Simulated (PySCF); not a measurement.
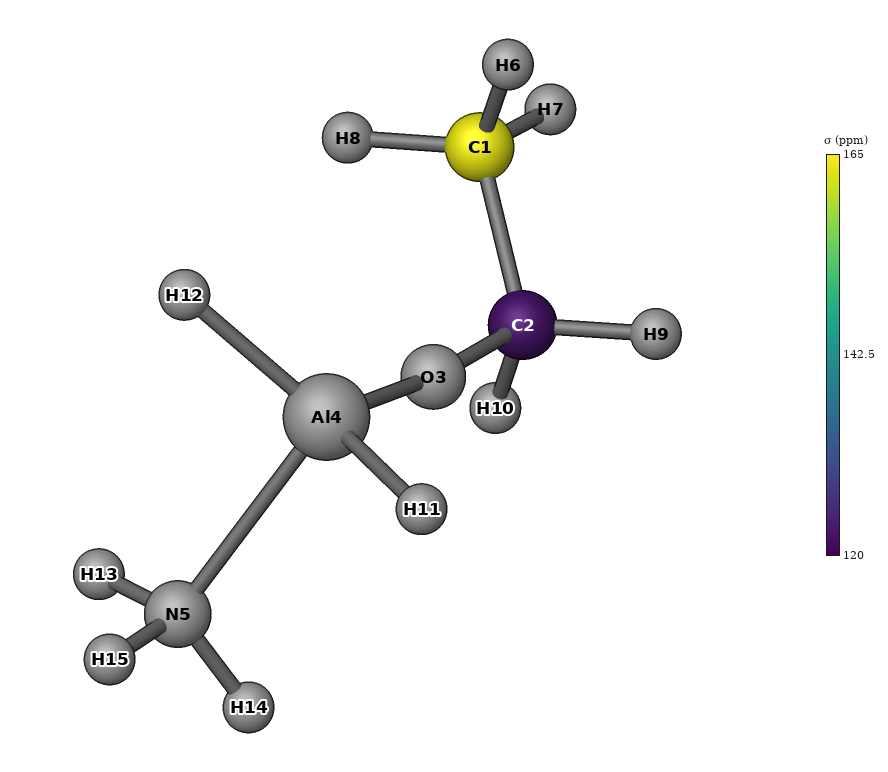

Atoms are coloured by their isotropic NMR shieldings (C only, the others grey). Geometry: an end point of a reaction path computed with GFN2-xTB. Level of theory: GIAO PBE0/pcSseg-1 NMR shielding, non-relativistic, gas phase (PySCF 2.14.0).

Give the isotropic NMR shieldings of the C atoms atom by atom.

```json
{"atom": "C1", "σ (ppm)": "163.3"}
{"atom": "C2", "σ (ppm)": "122.7"}
```

The PBE0/pcSseg-1 NMR shielding run behind this (15 atoms in its input) took 11 s of wall time on one thread of Intel Xeon 6975P-C, with a peak memory of 0.71 GiB. The host was shared, so the time is rough.
